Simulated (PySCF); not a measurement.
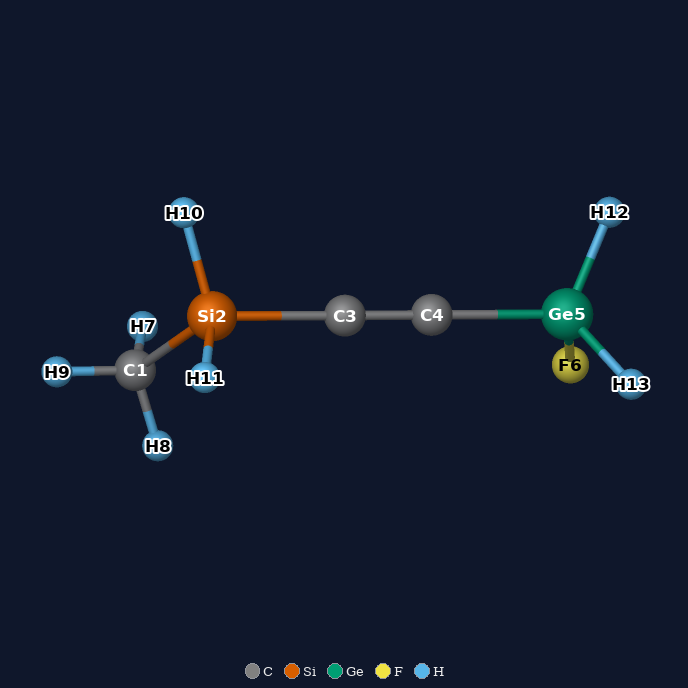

Computed geometry: GFN2-xTB optimisation. No frequency run is at hand to confirm it as a minimum. Properties computed with B3LYP/pcJ-1 (pcSseg-1 on Ge) indirect spin-spin coupling, non-relativistic, gas phase (PySCF 2.14.0). Isotopes: 13C, 19F, 1H, 29Si.

Give the spin–spin coupling constants of these pairs, with the number of bonds between them: C1/Si2, Si2/H11, Si2/C3, Si2/C4, Si2/H8, F6/H13, C3/F6.

| pair | bonds apart | J (Hz) |
| --- | --- | --- |
| C1, Si2 | 1 | −54.8 |
| Si2, H11 | 1 | −230.4 |
| Si2, C3 | 1 | −80.0 |
| Si2, C4 | 2 | −13.6 |
| Si2, H8 | 2 | 6.9 |
| F6, H13 | 2 | 42.7 |
| C3, F6 | 3 | 1.0 |

Density functionals are unreliable for couplings to fluorine, so those rows may be far off.

The geometry is semi-empirical. Around Ge, Si such bond lengths and angles can be off by a tenth of an ångström or more and by several degrees, and values that hang on the shape move with them.

Time and hardware: the PySCF run behind this (13 atoms in its input) took 2.2 min on one thread of Arm Neoverse N1, with a peak memory of 1 GiB. The host was shared with other jobs.
